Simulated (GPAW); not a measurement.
Property calculation, with input and output: CuCl$_{2}$

The run: property calculation of CuCl$_{2}$, multiplicity 2, SMILES [Cl][Cu][Cl]. Method and program: PBE/dzp, UKS, scalar-relativistic datasets (GPAW 26.7.0).

Some settings of this run were made unusual or wrong on purpose. The geometry comes from this level: GFN2-xTB.

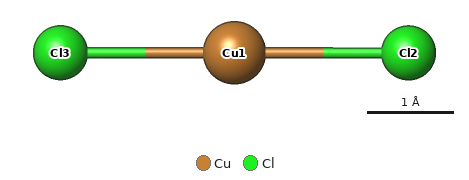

Figure 1. The structure as given in the input (ball-and-stick view, seen on its broad side; atoms are numbered from 1 in the order of the input). Sticks mark near contacts. Bond lengths as drawn: Cl–Cu 2.03 Å.

The input (mol.py):
```python
import numpy as np
from ase import Atoms
from ase.units import Debye
from gpaw import GPAW

# Geometry
atoms = Atoms('CuClCl',
    positions=[[ -0.000180,  -0.000100,  -0.000330],
               [ -0.015280,  -0.019280,   2.034520],
               [  0.015460,   0.019390,  -2.034190]])
atoms.center(vacuum=4.5)
atoms.set_initial_magnetic_moments([1.0, 0.0, 0.0])

# Ground state
calculator = GPAW(mode='lcao',
                  basis='dzp',
                  h=0.5,
                  xc='PBE',
                  occupations={'name': 'fermi-dirac', 'width': 0.02, 'fixmagmom': True},
                  maxiter=86,
                  symmetry='off',
                  txt='-')
atoms.calc = calculator

energy = atoms.get_potential_energy()
print(f'Energy = {energy:.5f} eV')
forces = atoms.get_forces()
print('Forces (eV/Ang)')
for symbol, f in zip(atoms.symbols, forces):
    print(f'{symbol:2} {f[0]:9.4f} {f[1]:9.4f} {f[2]:9.4f}')
dipole = atoms.get_dipole_moment() / Debye
print(f'Dipole                  {np.linalg.norm(dipole):.3f} D')
```

Machine: 1 thread of Intel Xeon @ 2.70GHz, 189 GiB of memory available, shared host.

Run as:
```bash
python3 mol.py
```

The program's output:
```
__  _  _
 | _ |_)|_||  |
 |__||  | ||/\| - 26.7.0

units:  Angstrom and eV
cores:  1
OpenMP: False

Versions:
  Python: 3.12.14
  ASE:    3.29.0
  Numpy:  2.5.5
  Scipy:  1.18.1
  Libxc:  7.0.0

Input parameters:
  mode=LCAO(),
  basis={'default': 'dzp'},
  h=0.5,
  maxiter=86,
  occupations=Occupations(name='fermi-dirac', width=0.02, fixmagmom=True),
  symmetry=Symmetry(point_group=False, time_reversal=False),
  xc=XC(name='PBE')
       .---------------------.
      /|                     |
     / |                     |
    /  |                     |
   /   |                     |
  /    |                     |
 *     |                     |
 |     |                     |
 |     |                     |
 |     |       Cl            |
 |     |                     |
 |     |       Cu            |
 |     |                     |
 |     |       Cl            |
 |     |                     |
 |     |                     |
 |     .---------------------.
 |    /                     /
 |   /                     /
 |  /                     /
 | /                     /
 |/                     /
 *---------------------*

Atoms  # Å, Bohr magnetons
|   | symbol |        x |        y |        z |    initial magnetic moments |
|---|--------|----------|----------|----------|-----------------------------|
| 0 |     Cu | 4.515100 | 4.519180 | 6.533860 | ( 0.0000,  0.0000,  1.0000) |
| 1 |     Cl | 4.500000 | 4.500000 | 8.568710 | ( 0.0000,  0.0000,  0.0000) |
| 2 |     Cl | 4.530740 | 4.538670 | 4.500000 | ( 0.0000,  0.0000,  0.0000) |

Unit cell  # Å
| periodic |        x |        y |         z |   lengths |    angles |
|----------|----------|----------|-----------|-----------|-----------|
|       no | 9.030740 | 0.000000 |  0.000000 |  9.030740 | 90.000000 |
|       no | 0.000000 | 9.038670 |  0.000000 |  9.038670 | 90.000000 |
|       no | 0.000000 | 0.000000 | 13.068710 | 13.068710 | 90.000000 |

Number of symmetries: 1
Symmetry operations  # r_c * U_cc + t_c -> r_c
|   | kind |            matrix            |
|---|------|------------------------------|
| 0 |  E   |  1, 0, 0,  0, 1, 0,  0, 0, 1 |

BZ-sampling:
  Number of BZ points: 1
  Number of IBZ points: 1

  Monkhorst-Pack size: [1, 1, 1]
  Monkhorst-Pack shift: [0, 0, 0]

K-points  # in reciprocal-cell coordinates
|   |                                coordinates |     weight |
|---|--------------------------------------------|------------|
| 0 | (  0.00000000,   0.00000000,   0.00000000) | 1.00000000 |

basis functions: 41
Spin-components: 2 (collinear spins)
Bands:           17
Projectors:      16
Spin-degeneracy: 1
Datatype:        <class 'float'>

  Storage: CPU
  Wave functions: 11_152 bytes (11_152 per core)

Parallelization:
  kpt:    1
  domain: 1
  band:   1

Density:
  Valence electrons: 25.0
  Components: 2
  Grid points: [20 20 28]
  Charge: 0.0  # |e|

Potential:
  Grid points: [20 20 28]

species:
  Cu:
    name:    Copper
    Z:       29.0
    valence: 11
    core:    18
    charge:  0.0  # [|e|]
    file:    Cu.PBE.gz
    compensation charges:
      type: gauss
      rc: 0.33  # [Å]
      lmax: 2
    cutoffs:
      filter: 2.06  # [Å]
      core: 2.43  # [Å]
    projectors
    | kind |    occ | energy [eV] | rcut [Å] |
    |------|--------|-------------|----------|
    |   4s |  1.000 |      -4.609 |    1.164 |
    |   4p |  0.000 |      -0.698 |    1.164 |
    |   3d | 10.000 |      -5.039 |    1.058 |
    |    s |        |      22.603 |    1.164 |
    |    p |        |      26.513 |    1.164 |
    |    d |        |      22.172 |    1.058 |

    LCAO basis set for Cu:
      Name: dzp
      File: Cu.dzp.basis.gz
      Number of radial functions: 5
      Number of spherical harmonics: 15
        l=0, rc=8.9688 Bohr: 4s-sz confined orbital
        l=2, rc=5.1719 Bohr: 3d-sz confined orbital
        l=0, rc=5.3281 Bohr: 4s-dz split-valence wave
        l=2, rc=3.1406 Bohr: 3d-dz split-valence wave
        l=1, rc=8.9688 Bohr: p-type Gaussian polarization
      Number of RI-basis functions 0

  Cl:
    name:    Chlorine
    Z:       17.0
    valence: 7
    core:    10
    charge:  0.0  # [|e|]
    file:    Cl.PBE.gz
    compensation charges:
      type: gauss
      rc: 0.25  # [Å]
      lmax: 2
    cutoffs:
      filter: 1.40  # [Å]
      core: 1.49  # [Å]
    projectors
    | kind |    occ | energy [eV] | rcut [Å] |
    |------|--------|-------------|----------|
    |   3s |  2.000 |     -20.689 |    0.794 |
    |   3p |  5.000 |      -8.594 |    0.794 |
    |    s |        |       6.523 |    0.794 |
    |    p |        |      18.617 |    0.794 |
    |    d |        |       0.000 |    0.794 |

    LCAO basis set for Cl:
      Name: dzp
      File: Cl.dzp.basis.gz
      Number of radial functions: 5
      Number of spherical harmonics: 13
        l=0, rc=5.1719 Bohr: 3s-sz confined orbital
        l=1, rc=6.2656 Bohr: 3p-sz confined orbital
        l=0, rc=2.8281 Bohr: 3s-dz split-valence wave
        l=1, rc=3.5156 Bohr: 3p-dz split-valence wave
        l=2, rc=6.2656 Bohr: d-type Gaussian polarization
      Number of RI-basis functions 0

Reference energy: -70131.350633  # eV

eigensolver:
  <gpaw.new.lcao.eigensolver.LCAOEigensolver object at 0x7fe040aadcd0>
density mixing:
  MSR1-Mixer
  Pratt-step length: 0.05
  Maximum mixing coefficient: 0.75
  Old densities: 10
  SVD Regularization: 0.005
  Good broyden scale: 1.0
  Trust region scale: 1.0
  Backstep threshold: 4.0
  History deletion threshold: 6.0
  Fourier metric: weight=20.0, sigma=0.015

occupation numbers:
  Fixed magnetic moment: 1.000
  Fermi-Dirac:
    width: 0.0200  # eV

FastPoissonSolver using
    Stencil: 6*3+1=19 point O(h^6) finite-difference Laplacian
    FFT axes: []
    FST axes: [np.int64(0), np.int64(1), np.int64(2)]

xc functional:
  name: PBE with 2 nearest neighbor stencil
interpolation: tri-quintic # 5. degree polynomial

       .---------------------.
      /|                     |
     / |                     |
    /  |                     |
   /   |                     |
  /    |                     |
 *     |                     |
 |     |                     |
 |     |                     |
 |     |       Cl            |
 |     |                     |
 |     |       Cu            |
 |     |                     |
 |     |       Cl            |
 |     |                     |
 |     |                     |
 |     .---------------------.
 |    /                     /
 |   /                     /
 |  /                     /
 | /                     /
 |/                     /
 *---------------------*

Atoms  # Å, Bohr magnetons
|   | symbol |        x |        y |        z |    initial magnetic moments |
|---|--------|----------|----------|----------|-----------------------------|
| 0 |     Cu | 4.515100 | 4.519180 | 6.533860 | ( 0.0000,  0.0000,  1.0000) |
| 1 |     Cl | 4.500000 | 4.500000 | 8.568710 | ( 0.0000,  0.0000,  0.0000) |
| 2 |     Cl | 4.530740 | 4.538670 | 4.500000 | ( 0.0000,  0.0000,  0.0000) |

Unit cell  # Å
| periodic |        x |        y |         z |   lengths |    angles |
|----------|----------|----------|-----------|-----------|-----------|
|       no | 9.030740 | 0.000000 |  0.000000 |  9.030740 | 90.000000 |
|       no | 0.000000 | 9.038670 |  0.000000 |  9.038670 | 90.000000 |
|       no | 0.000000 | 0.000000 | 13.068710 | 13.068710 | 90.000000 |

Number of symmetries: 1
Symmetry operations  # r_c * U_cc + t_c -> r_c
|   | kind |            matrix            |
|---|------|------------------------------|
| 0 |  E   |  1, 0, 0,  0, 1, 0,  0, 0, 1 |

BZ-sampling:
  Number of BZ points: 1
  Number of IBZ points: 1

  Monkhorst-Pack size: [1, 1, 1]
  Monkhorst-Pack shift: [0, 0, 0]

K-points  # in reciprocal-cell coordinates
|   |                                coordinates |     weight |
|---|--------------------------------------------|------------|
| 0 | (  0.00000000,   0.00000000,   0.00000000) | 1.00000000 |

basis functions: 41
Spin-components: 2 (collinear spins)
Bands:           17
Projectors:      16
Spin-degeneracy: 1
Datatype:        <class 'float'>

  Storage: CPU
  Wave functions: 11_152 bytes (11_152 per core)

Parallelization:
  kpt:    1
  domain: 1
  band:   1

Density:
  Valence electrons: 25.0
  Components: 2
  Grid points: [20 20 28]
  Charge: 0.0  # |e|

Potential:
  Grid points: [20 20 28]

species:
  Cu:
    name:    Copper
    Z:       29.0
    valence: 11
    core:    18
    charge:  0.0  # [|e|]
    file:    Cu.PBE.gz
    compensation charges:
      type: gauss
      rc: 0.33  # [Å]
      lmax: 2
    cutoffs:
      filter: 2.06  # [Å]
      core: 2.43  # [Å]
    projectors
    | kind |    occ | energy [eV] | rcut [Å] |
    |------|--------|-------------|----------|
    |   4s |  1.000 |      -4.609 |    1.164 |
    |   4p |  0.000 |      -0.698 |    1.164 |
    |   3d | 10.000 |      -5.039 |    1.058 |
    |    s |        |      22.603 |    1.164 |
    |    p |        |      26.513 |    1.164 |
    |    d |        |      22.172 |    1.058 |

    LCAO basis set for Cu:
      Name: dzp
      File: Cu.dzp.basis.gz
      Number of radial functions: 5
      Number of spherical harmonics: 15
        l=0, rc=8.9688 Bohr: 4s-sz confined orbital
        l=2, rc=5.1719 Bohr: 3d-sz confined orbital
        l=0, rc=5.3281 Bohr: 4s-dz split-valence wave
        l=2, rc=3.1406 Bohr: 3d-dz split-valence wave
        l=1, rc=8.9688 Bohr: p-type Gaussian polarization
      Number of RI-basis functions 0

  Cl:
    name:    Chlorine
    Z:       17.0
    valence: 7
    core:    10
    charge:  0.0  # [|e|]
    file:    Cl.PBE.gz
    compensation charges:
      type: gauss
      rc: 0.25  # [Å]
      lmax: 2
    cutoffs:
      filter: 1.40  # [Å]
      core: 1.49  # [Å]
    projectors
    | kind |    occ | energy [eV] | rcut [Å] |
    |------|--------|-------------|----------|
    |   3s |  2.000 |     -20.689 |    0.794 |
    |   3p |  5.000 |      -8.594 |    0.794 |
    |    s |        |       6.523 |    0.794 |
    |    p |        |      18.617 |    0.794 |
    |    d |        |       0.000 |    0.794 |

    LCAO basis set for Cl:
      Name: dzp
      File: Cl.dzp.basis.gz
      Number of radial functions: 5
      Number of spherical harmonics: 13
        l=0, rc=5.1719 Bohr: 3s-sz confined orbital
        l=1, rc=6.2656 Bohr: 3p-sz confined orbital
        l=0, rc=2.8281 Bohr: 3s-dz split-valence wave
        l=1, rc=3.5156 Bohr: 3p-dz split-valence wave
        l=2, rc=6.2656 Bohr: d-type Gaussian polarization
      Number of RI-basis functions 0

Reference energy: -70131.350633  # eV

eigensolver:
  <gpaw.new.lcao.eigensolver.LCAOEigensolver object at 0x7fe03df2f380>
density mixing:
  MSR1-Mixer
  Pratt-step length: 0.05
  Maximum mixing coefficient: 0.75
  Old densities: 10
  SVD Regularization: 0.005
  Good broyden scale: 1.0
  Trust region scale: 1.0
  Backstep threshold: 4.0
  History deletion threshold: 6.0
  Fourier metric: weight=20.0, sigma=0.015

occupation numbers:
  Fixed magnetic moment: 1.000
  Fermi-Dirac:
    width: 0.0200  # eV

FastPoissonSolver using
    Stencil: 6*3+1=19 point O(h^6) finite-difference Laplacian
    FFT axes: []
    FST axes: [np.int64(0), np.int64(1), np.int64(2)]

xc functional:
  name: PBE with 2 nearest neighbor stencil
interpolation: tri-quintic # 5. degree polynomial

Initialization done in: 1.121 s

convergence criteria:
- Maximum [total energy] change in last 3 cyles: 0.0005 eV / valence electron
- Maximum integral of absolute [dens]ity change: 0.0001 electrons / valence electron
- Maximum integral of absolute [eigenst]ate change: 4e-08 eV^2 / valence electron
maximum number of iterations: 86

SCF iterations
|iter     |     time |      energy | eigst |  dens |  magmom |
|---------|----------|-------------|-------|-------|---------|
|iter:   1| 00:00:01 |    4.236116 |      c|       |  +1.0123|
|iter:   2| 00:00:01 |    5.406305 |      c| -0.82 |  +1.0118|
|iter:   3| 00:00:02 |    6.465886 |      c| -0.89 |  +1.0084|
|iter:   4| 00:00:02 |    6.479533 |      c| -1.15 |  +1.0064|
|iter:   5| 00:00:02 |    6.445085 |      c| -1.30 |  +1.0027|
|iter:   6| 00:00:02 |    6.438003 |      c| -1.86 |  +1.0015|
|iter:   7| 00:00:02 |    6.437133c|      c| -2.40 |  +1.0014|
|iter:   8| 00:00:02 |    6.437373c|      c| -2.51 |  +1.0014|
|iter:   9| 00:00:03 |    6.437366c|      c| -3.22 |  +1.0014|
|iter:  10| 00:00:03 |    6.437365c|      c| -3.72 |  +1.0014|
|iter:  11| 00:00:03 |    6.437365c|      c| -4.41c|  +1.0014|

Converged in 11 steps
SCF loop duration: 1.899 s (0.173 s/step)
Energy contributions relative to reference atoms: (reference = -70131.350633)

Energy contributions:
  Kinetic:         -14.366532
  Coulomb:          19.920856
  Zero:              4.882271
  External:          0.000000
  Xc:               -3.985368
  Entropy:          -0.027722
  Spinorbit:         0.000000
  ----------------------------
  Free energy:       6.423504
  Extrapolated:      6.437365

dipole moment: (-0.000119, -0.000067, -0.000445)  # |e|*Ang

Total magnetic moment: (0.000000, 0.000000, 1.001447)

Local magnetic moments
|        x |        y |        z |
|----------|----------|----------|
| 0.000000 | 0.000000 | 0.418374 |  # Cu   0
| 0.000000 | 0.000000 | 0.125335 |  # Cl   1
| 0.000000 | 0.000000 | 0.125310 |  # Cl   2

Fermi levels: -1.783, -6.413
Eigenvalues  # (at kpt = [0.000, 0.000, 0.000])
| band index |      eig [eV] | occ [0-1] |      eig [eV] | occ [0-1] |
|------------|---------------|-----------|---------------|-----------|
|          0 |       -20.213 |     1.000 |       -19.960 |     1.000 |
|        ... |               |           |               |           |
|          5 |        -8.767 |     1.000 |        -8.643 |     1.000 |
|          6 |        -8.037 |     1.000 |        -7.755 |     1.000 |
|          7 |        -7.977 |     1.000 |        -7.692 |     1.000 |
|          8 |        -7.974 |     1.000 |        -7.666 |     1.000 |
|          9 |        -7.973 |     1.000 |        -7.664 |     1.000 |
|         10 |        -7.612 |     1.000 |        -7.445 |     1.000 |
|         11 |        -6.923 |     1.000 |        -6.414 |     0.507 |
|         12 |        -6.916 |     1.000 |        -6.413 |     0.493 |
|         13 |        -0.777 |     0.000 |        -0.689 |     0.000 |
|         14 |         4.526 |     0.000 |         4.606 |     0.000 |
|         15 |         5.259 |     0.000 |         5.357 |     0.000 |
|         16 |         5.263 |     0.000 |         5.360 |     0.000 |

Gap: 5.636 eV
Transition (v -> c):
  (s=1, k=0, n=12, [0.00, 0.00, 0.00]) -> (s=0, k=0, n=13, [0.00, 0.00, 0.00])
No difference between direct/indirect transitions
vacuum-level: 0.000  # V
Energy = 6.43737 eV

Forces  # eV/Ang
|        x |         y |         z |
|----------|-----------|-----------|
|  0.00855 |   0.00493 |   0.03713 |  # Cu   0
| -9.93045 | -12.39139 | -33.24421 |  # Cl   1
|  9.93058 |  12.39156 |  33.22655 |  # Cl   2

Force computation time: 0.021  # s
Forces (eV/Ang)
Cu    0.0086    0.0049    0.0371
Cl   -9.9304  -12.3914  -33.2442
Cl    9.9306   12.3916   33.2265
Dipole                  0.002 D
```

Outcome:

| quantity | value |
| --- | --- |
| outcome | converged |
| energy relative to the program's reference atoms | 6.4374 eV |
| basis functions | 41 |
| largest force | 36.842 eV/Å |
| dipole moment | 0.00 D |
| wall time | 4 s |
| peak memory | 0.15 GiB |

Diagnosis:

Some settings of this run were drawn to be unusual or wrong (h set to 0.5 (from 0.2)). It converged; results that depend on the unusual settings are not reference values. Further notes kept with the run: fractional occupations. On so coarse a grid the energy depends on the position of the molecule, which gives spurious forces.
